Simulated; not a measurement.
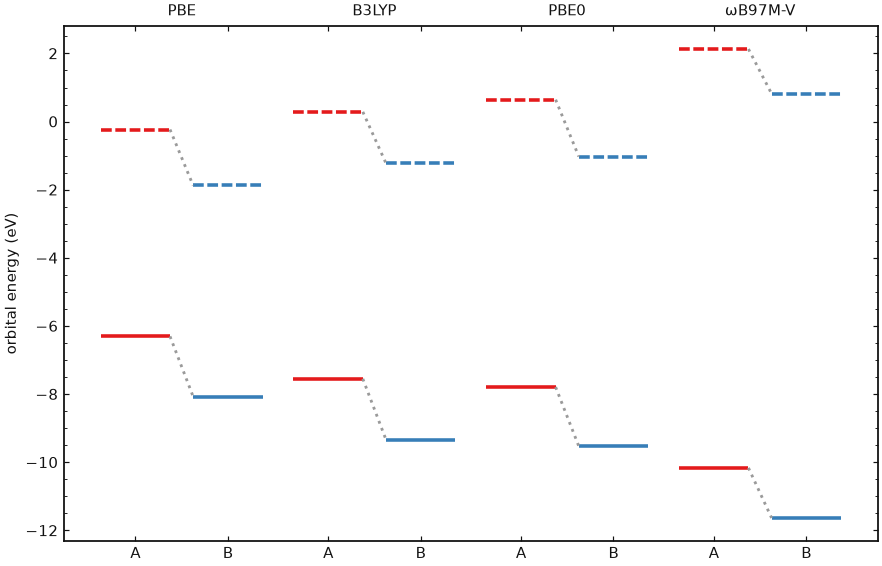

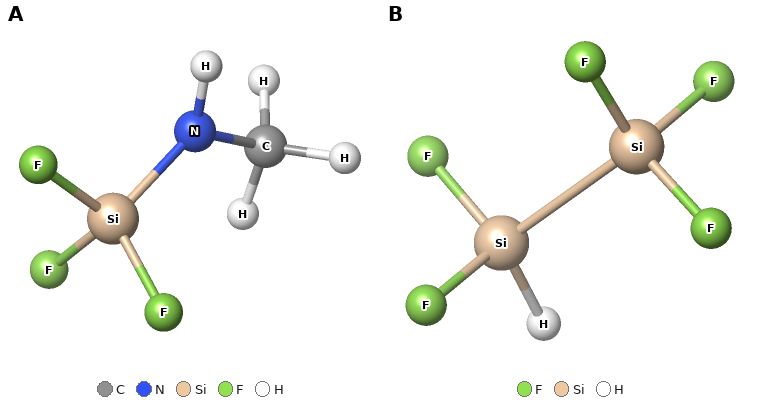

One change: A, CH₄F₃NSi (SMILES CN[Si](F)(F)F), becomes B, Si₂HF₅ (SMILES F[SiH](F)[Si](F)(F)F). CH₄N (bound through N) on Si is replaced by SiHF₂ (bound through Si). HOMO (solid) and LUMO (dashed) computed in def2-TZVPP at PBE0-D4/def2-TZVP geometries, both minima by their frequencies, gas phase. Empty levels above zero depend strongly on the basis.

What does the change do to HOMO and LUMO?

Answer. PBE: the HOMO falls by 1.77 eV, the LUMO falls by 1.64 eV, and the separation goes from 6.07 to 6.20 eV. B3LYP: the HOMO falls by 1.78 eV, the LUMO falls by 1.51 eV, and the separation goes from 7.84 to 8.11 eV. PBE0: the HOMO falls by 1.73 eV, the LUMO falls by 1.67 eV, and the separation goes from 8.44 to 8.50 eV. ωB97M-V: the HOMO falls by 1.47 eV, the LUMO falls by 1.31 eV, and the separation goes from 12.29 to 12.45 eV.

Do the functionals agree on the effect?

Answer. They agree on the direction for both levels; the HOMO shift lies between −1.78 and −1.47 eV and the LUMO shift between −1.67 and −1.31 eV, while the separations themselves differ by up to 6.3 eV between functionals.
